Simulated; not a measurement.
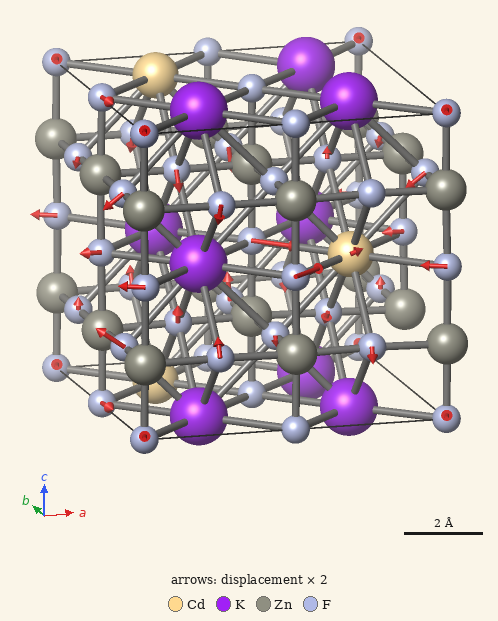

A relaxation of a defect cell of composition Cd2K6Zn8F24. The starting structure is drawn; red arrows show the displacements, magnified 2 times.

A ball-and-stick model of the cell of the calculation (origin shifted), seen slightly off an axis.

Computed with DFT, PBEsol, PAW, plane waves. (plane-wave cutoff 420 eV; k-point mesh 1 × 1 × 1; mesh shifted by (0.25, 0.25, 0.25); no spin polarisation; atoms relaxed in a fixed cell; force threshold 0.03 eV/Å; at most 80 steps)

> What did the optimiser do to the structure, and how much energy did it gain?

The atom that moves furthest is an F atom (0.68 Å along [1 −1 0]). Largest moves by element: F 0.68 Å, Cd 0.19 Å, K 0.12 Å, Zn 0.07 Å. The cell stays as it was. Some distances before and after: F–K 2.870 → 3.610 Å, F–K 2.919 → 3.606 Å, F–K 2.796 → 3.368 Å, Cd–F 2.902 → 2.339 Å. Among the angles between lasting bonds that change: Zn–F–Zn 179.0° → 143.1°, Zn–F–Zn 178.2° → 143.4°, K–F–K 179.5° → 154.7°. After 19 geometry steps the energy has fallen by 0.695 eV per cell of the calculation. The largest force component goes from 0.57 to 0.024 eV/Å.

Limits of the set-up: the periodic images lie only 8.1 Å apart, so the values are limited by the cell's size.

The PBEsol relaxation behind this (40 atoms in its input) took 73 s of wall time on 7 threads of Arm Neoverse V2. Launch command: `dft run in.yaml --threads 7 --pin off --max-ram 13300MiB --runs-dir r --events-out ev --progress --plain`. The host was shared with other jobs. The program was a development build.
